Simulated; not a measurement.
**CH6F2OSi2: molecular dynamics**

Purpose: to follow the molecule's vibrations and see whether its bonds hold. The start is relaxed first. Runs: 250 steps of 1 fs at constant energy, with velocities drawn for 1500 K; 250 steps of 0.5 fs under a Langevin thermostat at 3000 K. SMILES of the start: C[Si](F)(F)O[SiH3].

All numbers below are computed with an electronic-structure code (RKS LDA/STO-3G).

## Step 1: The starting structure

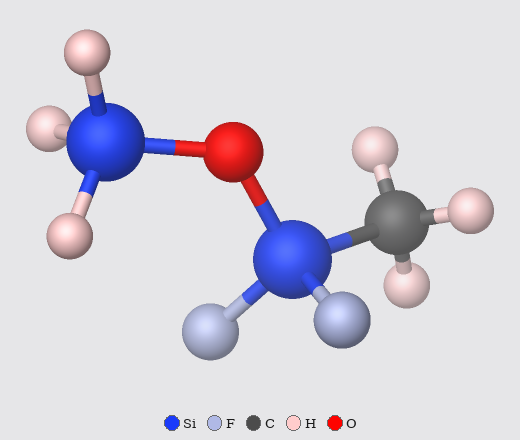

Start, viewed from a chosen angle; silicon blue, fluorine light blue, carbon dark grey, hydrogen pink, oxygen red.

Coordinates:

```xyz
12

Si    0.0000    0.0000    0.0000
F     0.0000    0.0000    1.5900
C     1.7634    0.0000   -0.6227
H     2.1111   -1.0463   -0.7509
H     1.8119    0.5276   -1.5981
H     2.4154    0.5187    0.1108
O    -0.7913    1.3709   -0.5594
Si   -2.4002    1.4263   -1.0396
H    -3.2124    0.6421   -0.1138
H    -2.8620    2.8114   -1.0378
H    -2.5267    0.8736   -2.3850
F    -0.7489   -1.2974   -0.5295
```

## Step 2: Relaxing the start

The input, input.yaml:

```yaml
crystal:
  periodic: [false, false, false]
  atoms:
    - { symbol: Si, position_ang: [0.0, 0.0, 0.0] }
    - { symbol: F, position_ang: [0.0, 0.0, 1.59] }
    - { symbol: C, position_ang: [1.7634, 0.0, -0.6227] }
    - { symbol: H, position_ang: [2.1111, -1.0463, -0.7509] }
    - { symbol: H, position_ang: [1.8119, 0.5276, -1.5981] }
    - { symbol: H, position_ang: [2.4154, 0.5187, 0.1108] }
    - { symbol: O, position_ang: [-0.7913, 1.3709, -0.5594] }
    - { symbol: Si, position_ang: [-2.4002, 1.4263, -1.0396] }
    - { symbol: H, position_ang: [-3.2124, 0.6421, -0.1138] }
    - { symbol: H, position_ang: [-2.862, 2.8114, -1.0378] }
    - { symbol: H, position_ang: [-2.5267, 0.8736, -2.385] }
    - { symbol: F, position_ang: [-0.7489, -1.2974, -0.5295] }
basis:
  gaussian: { orbitals: STO-3G }
hamiltonian:
  xc: lda
relax:
  f_tol: 0.02
  max_steps: 40
```

Launch:

```bash
$ dft run input.yaml --threads 1 --pin off --max-ram 2048MiB --backend cpu --events-out ev --progress --plain --runs-dir out
```

What it wrote, cut to the lines that bear on the results:

```text
Warning: RAYON_NUM_THREADS=1 ignored (pool sized by the plan → 1); use --threads N
[...]
Functional definition: SPW92
[...]
620 factors; integrals over basis functions are off by at most 8.5e-6 eV
[...]
mean field -23943.99176665 eV, -879.9254676037 hartree, gradient 1.3e-5 eV, S^2 0.000000; 0 other end points of the search recorded, 0 dependent functions left out
[...]
reference -23943.99178921 eV, -879.9254684331 hartree; 33, 33 occupied and 11, 11 virtual orbitals, 620 factors
relax step   1: F+E_penalty+E_count = -23943.99176665 eV  Δ(F+E_penalty+E_count) = +0.000e0 eV  max|allowed force component| = 1.526e0 eV/Å  Δτ_max = 0.0000 Å  (24 SCF iters, accepted)
[...]
relax step   4: F+E_penalty+E_count = -23944.14657186 eV  Δ(F+E_penalty+E_count) = -8.613e-3 eV  max|allowed force component| = 1.835e-1 eV/Å  Δτ_max = 0.0773 Å  (25 SCF iters, accepted)
[...]
relax step   7: F+E_penalty+E_count = -23944.15977071 eV  Δ(F+E_penalty+E_count) = -1.522e-3 eV  max|allowed force component| = 8.933e-2 eV/Å  Δτ_max = 0.0244 Å  (27 SCF iters, accepted)
[...]
relax step  10: F+E_penalty+E_count = -23944.16213486 eV  Δ(F+E_penalty+E_count) = -3.161e-4 eV  max|allowed force component| = 1.085e-1 eV/Å  Δτ_max = 0.0809 Å  (26 SCF iters, accepted)
[...]
relax step  13: F+E_penalty+E_count = -23944.16515843 eV  Δ(F+E_penalty+E_count) = -1.173e-3 eV  max|allowed force component| = 5.923e-2 eV/Å  Δτ_max = 0.0851 Å  (26 SCF iters, accepted)
[...]
relax step  14: F+E_penalty+E_count = -23944.16331045 eV  Δ(F+E_penalty+E_count) = +1.848e-3 eV  max|allowed force component| = 2.012e-1 eV/Å  Δτ_max = 0.1411 Å  (25 SCF iters, rejected (line search))
[...]
relax step  15: F+E_penalty+E_count = -23944.16618881 eV  Δ(F+E_penalty+E_count) = -1.030e-3 eV  max|allowed force component| = 5.730e-2 eV/Å  Δτ_max = 0.0690 Å  (25 SCF iters, accepted)
[...]
620 factors; integrals over basis functions are off by at most 1.4e-5 eV
```

## Step 3: The output, continued: start relaxed

Output, continued, cut to the lines that bear on the results:

```text
mean field -23944.16630632 eV, -879.9318818183 hartree, gradient 9.4e-6 eV, S^2 0.000000; 0 other end points of the search recorded, 0 dependent functions left out
[...]
reference -23944.16632875 eV, -879.9318826428 hartree; 33, 33 occupied and 11, 11 virtual orbitals, 620 factors
relax step  16: F+E_penalty+E_count = -23944.16630632 eV  Δ(F+E_penalty+E_count) = -1.175e-4 eV  max|allowed force component| = 1.330e-1 eV/Å  Δτ_max = 0.0930 Å  (25 SCF iters, accepted)
[...]
relax step  19: F+E_penalty+E_count = -23944.16818243 eV  Δ(F+E_penalty+E_count) = -4.059e-4 eV  max|allowed force component| = 2.818e-2 eV/Å  Δτ_max = 0.0429 Å  (26 SCF iters, accepted)
[...]
relax step  22: F+E_penalty+E_count = -23944.16833448 eV  Δ(F+E_penalty+E_count) = -1.521e-4 eV  max|allowed force component| = 7.467e-3 eV/Å  Δτ_max = 0.0105 Å  (20 SCF iters, accepted)
[...]
Atom 2 at     1.823111     0.054959    -0.517812 Å, force     0.000857     0.000101    -0.000844 eV/Å
Atom 3 at     2.327717    -0.887371    -0.267486 Å, force    -0.001070     0.000419     0.000689 eV/Å
Atom 4 at     2.094619     0.323299    -1.547095 Å, force     0.000218    -0.000749     0.000378 eV/Å
Atom 5 at     2.213412     0.836302     0.147291 Å, force    -0.000313     0.001302     0.000140 eV/Å
Atom 6 at    -0.691495     1.364429    -0.848307 Å, force    -0.002590    -0.000824    -0.003729 eV/Å
Atom 7 at    -2.390332     1.451654    -0.869085 Å, force     0.005010    -0.002134     0.002870 eV/Å
Atom 8 at    -2.987385     1.160078     0.428683 Å, force    -0.000480     0.000646     0.002515 eV/Å
Atom 9 at    -2.716580     2.815365    -1.241681 Å, force     0.000061    -0.000485    -0.001656 eV/Å
Atom 10 at    -2.983348     0.542839    -1.842629 Å, force    -0.000559     0.001185    -0.002041 eV/Å
Atom 11 at    -0.631813    -1.326475    -1.229629 Å, force     0.000221     0.003071     0.000455 eV/Å
Dipole moment:     0.071896    -0.012488    -0.007583 e Å
```

Wall time 30 s (1 thread of AMD EPYC 9R45 (Zen 5), shared host); peak memory 0.16 GiB.

Step by step:

```tsv
step	energy from step 1 (eV)	largest force component (eV/Å)
1	0.0000	1.5263
2	-0.1110	0.7948
3	-0.1462	0.1965
4	-0.1548	0.1835
5	-0.1628	0.1402
6	-0.1665	0.0953
7	-0.1680	0.0893
8	-0.1687	0.0772
9	-0.1701	0.0420
10	-0.1704	0.1085
11	-0.1710	0.0914
12	-0.1722	0.0238
13	-0.1734	0.0592
14x	-0.1715	0.2012
15	-0.1744	0.0573
16	-0.1745	0.1330
17	-0.1754	0.0602
18	-0.1760	0.0073
19	-0.1764	0.0282
20x	-0.1736	0.2837
21x	-0.1720	0.1739
22	-0.1766	0.0075
23	-0.1770	0.0329
24	-0.1771	0.0672
25	-0.1772	0.0316
26	-0.1774	0.0029
27	-0.1775	0.0050
```

Step 1 is the start. 3 steps were tried and not accepted (14, 20, 21; marked x where the table lists them).

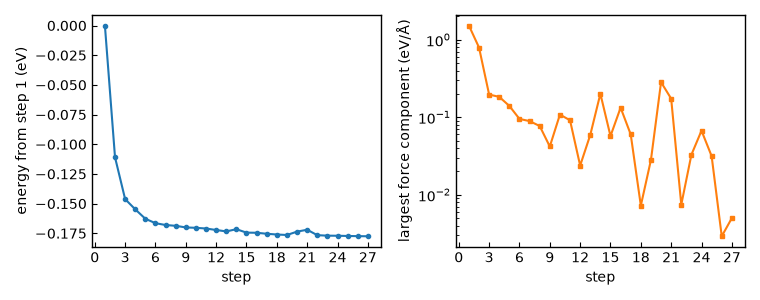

Energy and largest force along the relaxation.

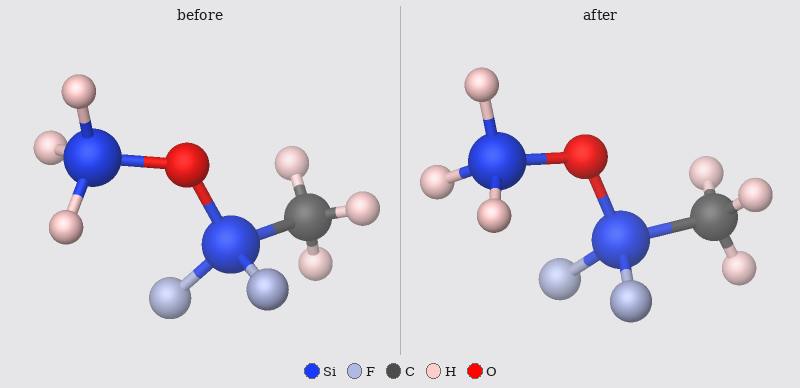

Before and after, at one scale.

After: Bond lengths: Si1–F2 1.632 Å, Si1–C3 1.864 Å, C3–H4 1.098 Å, C3–H5 1.098 Å, C3–H6 1.098 Å, Si1–O7 1.683 Å, O7–Si8 1.701 Å, Si8–H9 1.458 Å, Si8–H10 1.451 Å, Si8–H11 1.458 Å, Si1–F12 1.632 Å. Angles (14 of 19 angles, heavy atoms first): F2–Si1–C3 112.0°, F2–Si1–O7 110.0°, F2–Si1–F12 105.4°, C3–Si1–O7 107.0°, C3–Si1–F12 112.3°, O7–Si1–F12 110.1°, Si1–O7–Si8 116.3°, Si1–C3–H4 111.4°, Si1–C3–H5 110.7°, Si1–C3–H6 110.7°, O7–Si8–H9 112.8°, O7–Si8–H10 106.0°, O7–Si8–H11 112.5°, H4–C3–H5 108.1°.

## Step 4: Run 1

250 steps of 1 fs at constant energy, with velocities drawn for 1500 K, from the relaxed start.

The input, input.yaml:

```yaml
crystal:
  periodic: [false, false, false]
  atoms:
    - { symbol: Si, position_ang: [-0.026364, -0.097237, -0.34318] }
    - { symbol: F, position_ang: [-0.471242, -0.410942, 1.194931] }
    - { symbol: C, position_ang: [1.823111, 0.054959, -0.517812] }
    - { symbol: H, position_ang: [2.327717, -0.887371, -0.267486] }
    - { symbol: H, position_ang: [2.094619, 0.323299, -1.547095] }
    - { symbol: H, position_ang: [2.213412, 0.836302, 0.147291] }
    - { symbol: O, position_ang: [-0.691495, 1.364429, -0.848307] }
    - { symbol: Si, position_ang: [-2.390332, 1.451654, -0.869085] }
    - { symbol: H, position_ang: [-2.987385, 1.160078, 0.428683] }
    - { symbol: H, position_ang: [-2.71658, 2.815365, -1.241681] }
    - { symbol: H, position_ang: [-2.983348, 0.542839, -1.842629] }
    - { symbol: F, position_ang: [-0.631813, -1.326475, -1.229629] }
basis:
  gaussian: { orbitals: STO-3G }
hamiltonian:
  xc: lda
md:
  timestep: 1.0
  n_steps: 250
  ensemble: nve
  temperature: 1500.0
  initial_velocities: maxwell_boltzmann
  seed: 179158
```

Launch:

```bash
$ dft run input.yaml --threads 1 --pin off --max-ram 2048MiB --backend cpu --events-out ev --progress --plain --runs-dir out
```

What it wrote, cut to the lines that bear on the results:

```text
Warning: RAYON_NUM_THREADS=1 ignored (pool sized by the plan → 1); use --threads N
[...]
[... 1 set-up line as earlier in the session ...]
[...]
621 factors; integrals over basis functions are off by at most 8.3e-6 eV
[...]
mean field -23944.16925551 eV, -879.9319901992 hartree, gradient 9.8e-6 eV, S^2 0.000000; 0 other end points of the search recorded, 0 dependent functions left out
[...]
reference -23944.16927806 eV, -879.9319910280 hartree; 33, 33 occupied and 11, 11 virtual orbitals, 621 factors
md step     0: t =     0.00 fs  T =  1500.0 K  F+E_penalty+E_count = -23944.16925551 eV  E_kin = 1.938900 eV  conserved = -23942.23035553 eV  (24 SCF iters)
[...]
md step    19: t =    19.00 fs  T =   950.6 K  F+E_penalty+E_count = -23943.45271864 eV  E_kin = 1.228718 eV  conserved = -23942.22400039 eV  (26 SCF iters)
[...]
md step    38: t =    38.00 fs  T =   596.5 K  F+E_penalty+E_count = -23942.99225068 eV  E_kin = 0.770991 eV  conserved = -23942.22125918 eV  (28 SCF iters)
[...]
md step    57: t =    57.00 fs  T =   881.1 K  F+E_penalty+E_count = -23943.36257539 eV  E_kin = 1.138876 eV  conserved = -23942.22369984 eV  (25 SCF iters)
[...]
md step    74: t =    74.00 fs  T =   668.9 K  F+E_penalty+E_count = -23943.06474407 eV  E_kin = 0.864595 eV  conserved = -23942.20014883 eV  (26 SCF iters)
md step    75: t =    75.00 fs  T =   810.8 K  F+E_penalty+E_count = -23943.25633960 eV  E_kin = 1.048071 eV  conserved = -23942.20826886 eV  (25 SCF iters)
```

## Step 5: The log goes on: dynamics from the start

The log, continued, cut to the lines that bear on the results:

```text
md step    76: t =    76.00 fs  T =   975.3 K  F+E_penalty+E_count = -23943.48185356 eV  E_kin = 1.260694 eV  conserved = -23942.22115954 eV  (26 SCF iters)
[...]
md step   100: t =   100.00 fs  T =   685.1 K  F+E_penalty+E_count = -23943.10381319 eV  E_kin = 0.885559 eV  conserved = -23942.21825444 eV  (27 SCF iters)
[...]
md step   124: t =   124.00 fs  T =   687.4 K  F+E_penalty+E_count = -23943.10101402 eV  E_kin = 0.888527 eV  conserved = -23942.21248662 eV  (27 SCF iters)
[...]
md step   148: t =   148.00 fs  T =   733.3 K  F+E_penalty+E_count = -23943.16653638 eV  E_kin = 0.947885 eV  conserved = -23942.21865143 eV  (28 SCF iters)
[...]
md step   172: t =   172.00 fs  T =   735.4 K  F+E_penalty+E_count = -23943.17146357 eV  E_kin = 0.950565 eV  conserved = -23942.22089853 eV  (27 SCF iters)
md step   173: t =   173.00 fs  T =   630.9 K  F+E_penalty+E_count = -23943.02614865 eV  E_kin = 0.815474 eV  conserved = -23942.21067482 eV  (25 SCF iters)
md step   174: t =   174.00 fs  T =   521.3 K  F+E_penalty+E_count = -23942.87284337 eV  E_kin = 0.673849 eV  conserved = -23942.19899414 eV  (27 SCF iters)
```

## Step 6: More of the same log: dynamics from the start

Output, continued, cut to the lines that bear on the results:

```text
md step   175: t =   175.00 fs  T =   527.6 K  F+E_penalty+E_count = -23942.88171263 eV  E_kin = 0.682031 eV  conserved = -23942.19968174 eV  (27 SCF iters)
[...]
md step   194: t =   194.00 fs  T =   665.4 K  F+E_penalty+E_count = -23943.06162199 eV  E_kin = 0.860136 eV  conserved = -23942.20148622 eV  (27 SCF iters)
[...]
md step   213: t =   213.00 fs  T =   511.2 K  F+E_penalty+E_count = -23942.86322531 eV  E_kin = 0.660790 eV  conserved = -23942.20243525 eV  (28 SCF iters)
[...]
md step   232: t =   232.00 fs  T =   783.1 K  F+E_penalty+E_count = -23943.21485093 eV  E_kin = 1.012240 eV  conserved = -23942.20261046 eV  (26 SCF iters)
[...]
md step   249: t =   249.00 fs  T =  1152.3 K  F+E_penalty+E_count = -23943.71081442 eV  E_kin = 1.489493 eV  conserved = -23942.22132143 eV  (26 SCF iters)
[...]
Atom 2 at     1.665676     0.536641    -0.113426 Å, force    -1.215980     1.700198    -2.549581 eV/Å
Atom 3 at     2.472531     0.327198    -0.850193 Å, force    -0.853533     0.398652    -0.342163 eV/Å
Atom 4 at     1.588921     1.658165     0.068194 Å, force     0.059648    -1.407258    -0.511037 eV/Å
Atom 5 at     2.085990     0.133463     0.741609 Å, force     0.611978    -1.300749     2.958892 eV/Å
Atom 6 at    -1.177123     0.774409    -1.407846 Å, force     0.460698    -0.434638     0.983338 eV/Å
Atom 7 at    -2.116151     1.861178    -0.468440 Å, force    -1.569978     0.222091    -1.926159 eV/Å
Atom 8 at    -2.707046     1.407840     0.777355 Å, force     0.050293    -0.234287     0.081758 eV/Å
Atom 9 at    -1.362125     3.031862    -0.215954 Å, force     0.695323     0.845212     0.476389 eV/Å
Atom 10 at    -3.238343     2.363682    -1.391120 Å, force     1.213801    -0.831764     1.047350 eV/Å
Atom 11 at    -0.160597    -1.594678    -1.365053 Å, force     0.469917    -0.004276     0.044264 eV/Å
Dipole moment:     0.211855     0.062104     0.143987 e Å
```

It took 4 min on 1 thread of AMD EPYC 9R45 (Zen 5), shared host; peak memory 0.11 GiB.

## Step 7: The trajectory

The trajectory, every 10 steps (energies from step 0):

```tsv
time (fs)	T (K)	potential energy change (meV/atom)	total energy change (meV/atom)
0.0	1500	0.0	0.00
10.0	691	88.6	1.50
20.0	832	73.6	1.55
30.0	840	73.1	2.06
40.0	462	114.5	2.72
50.0	883	69.1	2.56
60.0	762	82.3	2.79
70.0	687	89.1	1.56
80.0	806	76.6	1.82
90.0	997	54.7	0.58
100.0	685	88.8	1.01
110.0	1057	48.6	0.85
120.0	681	89.2	0.95
130.0	788	78.4	1.66
140.0	767	80.6	1.61
150.0	678	90.9	2.33
160.0	769	80.9	2.17
170.0	687	89.9	2.37
180.0	887	68.2	2.11
190.0	701	87.7	1.61
200.0	1020	53.2	1.49
210.0	611	96.7	0.93
220.0	940	61.4	1.02
230.0	930	62.2	0.88
240.0	719	85.9	1.75
250.0	1040	51.6	2.04
```

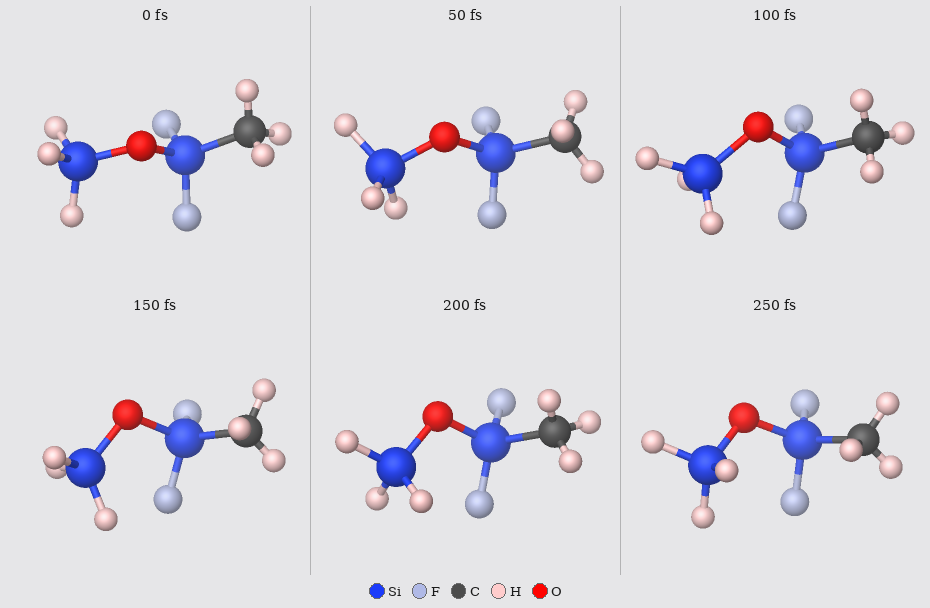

The system at six times, viewed from a free direction. Sticks join atoms within a bonding distance in each frame.

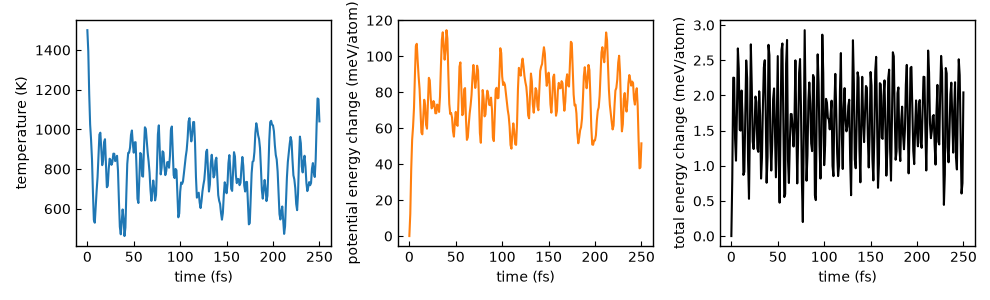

Time series of the run, each on its own scale.

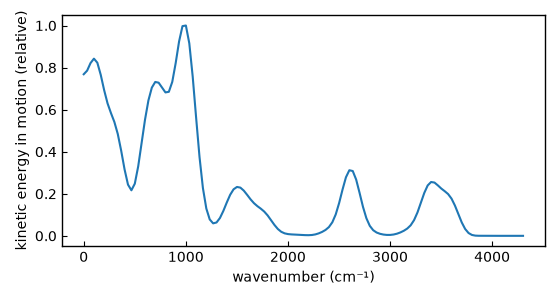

Power spectrum of the mass-weighted velocities; a run of 250 fs resolves no finer than about 270 cm⁻¹.

Maxima of the velocity power spectrum (cm⁻¹, relative height; resolution about 270 cm⁻¹): 700 (73), 1000 (100), 1500 (23), 2600 (31), 3400 (26).

(Part 1 of 2 ends here.)
